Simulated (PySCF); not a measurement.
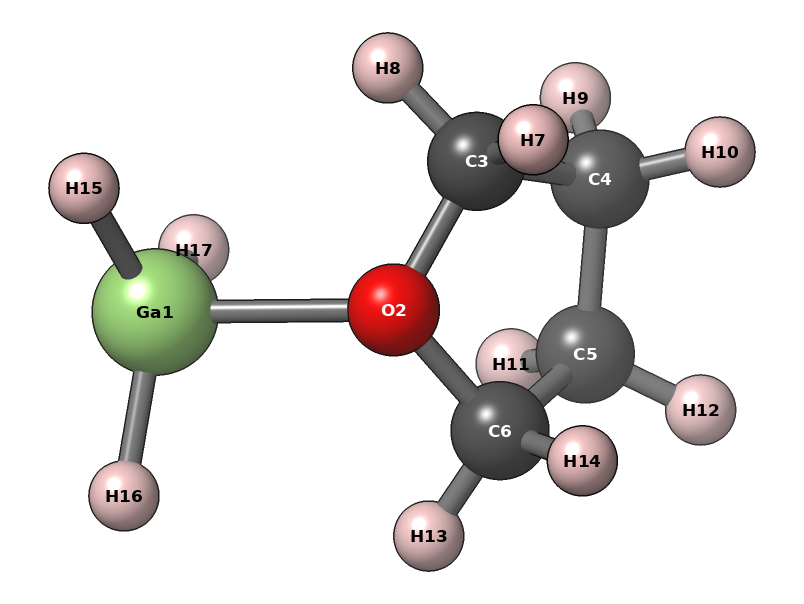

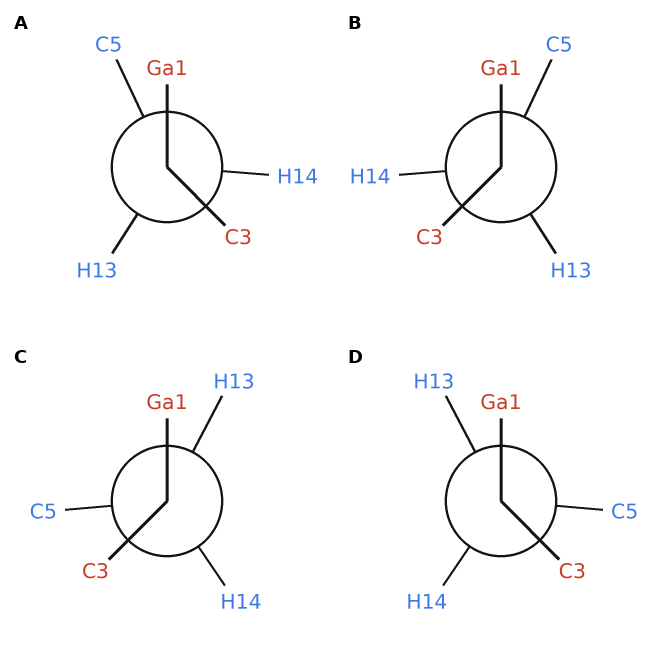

Atoms fade into the background with distance from the viewer. Bonds that would overlap in a projection are set slightly apart. The computed structure is the end point of a PBE0-D3(BJ)/def2-SVP optimisation. No frequency run is at hand to confirm it as a minimum.

Which Newman projection shows the view along O2–C6, with O2 in front?

Answer. D. The torsion angle Ga1–O2–C6–C5 is 95°, about perpendicular.

Time and hardware: the PBE0-D3(BJ)/def2-SVP geometry optimisation behind this took 3.3 min on one thread of Intel Xeon at 2.5 GHz. Shared host.
